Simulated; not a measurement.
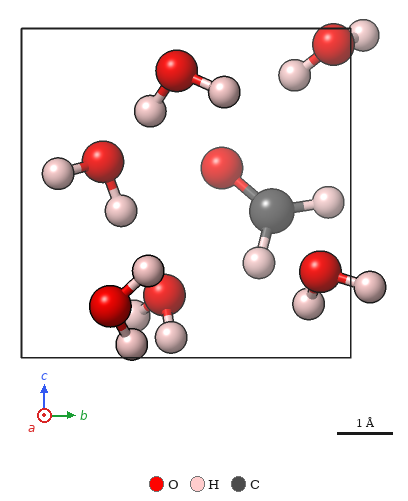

Starting frame of a dynamics run of a periodic cell with 6 H2O + 1 H2CO at 1.057 g/cm³. It starts from the last geometry of an earlier run, with fresh velocities. A ball-and-stick model of the simulation cell, seen along the a axis.

Theory: DFT PBE, scalar-relativistic, plane waves, PAW.

The input:
```yaml
accuracy: low
crystal:
  lattice:
    - [6.008322, 0.0, 0.0]
    - [0.0, 6.008322, 0.0]
    - [0.0, 0.0, 6.008322]
  atoms:
    - { symbol: O, position: [0.72709138, 0.46716891, 0.86729659] }
    - { symbol: H, position: [0.785575, 0.61143987, 0.8028677] }
    - { symbol: H, position: [0.64057449, 0.3869649, 0.74508683] }
    - { symbol: O, position: [0.70346723, 0.90361502, 0.25763968] }
    - { symbol: H, position: [0.56953478, 0.86769257, 0.15983422] }
    - { symbol: H, position: [0.74716306, 1.05406224, 0.21095539] }
    - { symbol: O, position: [0.52652473, 0.24320042, 0.59133804] }
    - { symbol: H, position: [0.50486687, 0.29828795, 0.44254435] }
    - { symbol: H, position: [0.61260973, 0.1071552, 0.55533019] }
    - { symbol: O, position: [0.98667945, 0.26572319, 0.15268562] }
    - { symbol: H, position: [1.0251625, 0.38066853, 0.25993201] }
    - { symbol: H, position: [0.88577499, 0.33074649, 0.03701452] }
    - { symbol: O, position: [0.44445355, 0.4299697, 0.18672665] }
    - { symbol: H, position: [0.32432407, 0.33795247, 0.12344215] }
    - { symbol: H, position: [0.53398437, 0.45024671, 0.05829935] }
    - { symbol: O, position: [0.31622865, 0.94323297, 0.94736397] }
    - { symbol: H, position: [0.18385039, 1.0332655, 0.97535839] }
    - { symbol: H, position: [0.26803223, 0.82530596, 0.85409158] }
    - { symbol: O, position: [0.09125794, 0.60441083, 0.57238204] }
    - { symbol: C, position: [0.13850575, 0.75620723, 0.44176472] }
    - { symbol: H, position: [0.22397473, 0.71685673, 0.28460911] }
    - { symbol: H, position: [0.11463849, 0.92728567, 0.46847409] }
basis:
  ecutwfc: 250.0
kpoints:
  mp_grid: { grid: [1, 1, 1] }
hamiltonian:
  xc: pbe
scf:
  occupations: { method: fermi_dirac, width: 0.05 }
  lower_state_search: "off"
md:
  timestep: 0.5
  n_steps: 200
  ensemble: nve
  temperature: 350.0
  initial_velocities: maxwell_boltzmann
  seed: 394122
```

Command:
```bash
dft run input.yaml --threads 1 --pin off --max-ram 3072MiB --backend cpu --events-out ev --progress --plain --runs-dir out
```

### Predict how the run goes.

The mean temperature in the second half is 297 K (standard deviation 27 K). The potential energy still changes at the end, so equilibrium isn't shown. The potential energy in the second half lies on average 6.4 meV per atom above the first frame. Root-mean-square distances from the starting positions over the second half, with the common drift of all atoms taken out: H 0.57 Å, O 0.28 Å, C 0.11 Å. The heavy atoms stay within a fraction of a molecule's size of their starting places; so short a run doesn't tell a liquid from a solid. The plane-wave cutoff is below what these potentials need, so energies and forces are off.

Along the run (each row but the first and the last is the mean over the interval that it begins):

| time (fs) | potential energy (meV/atom) | T (K) |
| --- | --- | --- |
| 0.0 | 0.0 | 350 |
| 16.5 | 3.7 | 319 |
| 33.0 | 10.5 | 264 |
| 49.5 | 9.5 | 272 |
| 66.0 | 5.5 | 305 |
| 82.5 | 4.3 | 315 |
| 99.0 | 8.8 | 279 |

The paths of the atoms:

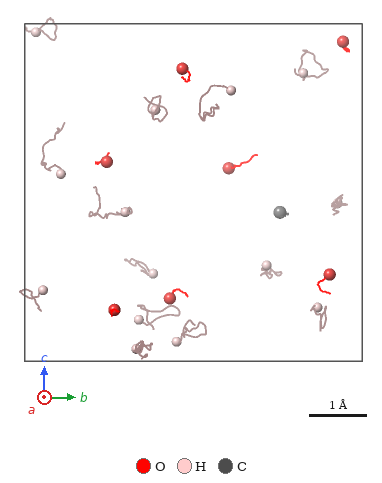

Limits of the set-up: the cutoff lies below the recommended one; the program's low-accuracy preset was used; the periodic images lie only 6.0 Å apart, so the values are limited by the cell's size.

The run took 2 min on 1 thread of Intel(R) Xeon(R) Platinum 8259CL CPU @ 2.50GHz (Skylake/Cascade Lake), with other jobs on the host, peak memory 0.35 GiB.
